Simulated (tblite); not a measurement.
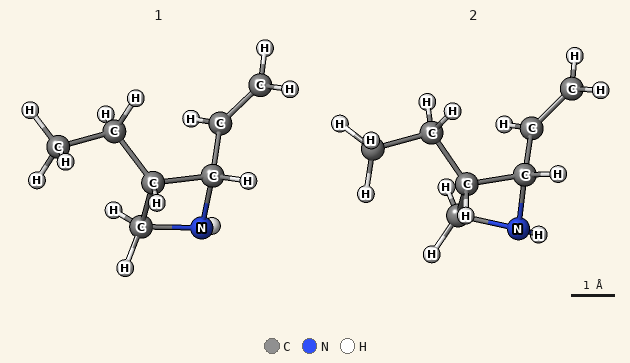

Two geometries of C₇H₁₃N, drawn at one scale. One is the start of a relaxation, the other its converged end. The picture is a ball-and-stick view, seen at a tilt.

These are results of tblite, GFN2-xTB geometry optimisation, gas phase, not measurements. 

**Which geometry has the lower energy?**

Structure 1 is the relaxed one. The energy falls by 0.804 eV in 89 geometry steps. The largest move after the best rigid fit is that of an H atom, 0.73 Å. Largest moves by element: H 0.73 Å, C 0.33 Å, N 0.22 Å. Some distances before and after: C–C 1.492 → 1.553 Å, C–N 1.438 → 1.472 Å, C–C 1.503 → 1.536 Å, C–H 1.123 → 1.093 Å. Among the angles between lasting bonds that change: C–C–H 122.6° → 115.4°, C–C–H 103.1° → 109.8°, C–C–H 116.7° → 110.1°. Groups turn about C–C by about 50°, C–C by about 20°.

Run time: the GFN2-xTB geometry optimisation behind this (21 atoms in its input) took 0.64 s on one thread of Intel Xeon Platinum 8375C, with a peak memory of 0.18 GiB. The host was shared with other jobs.
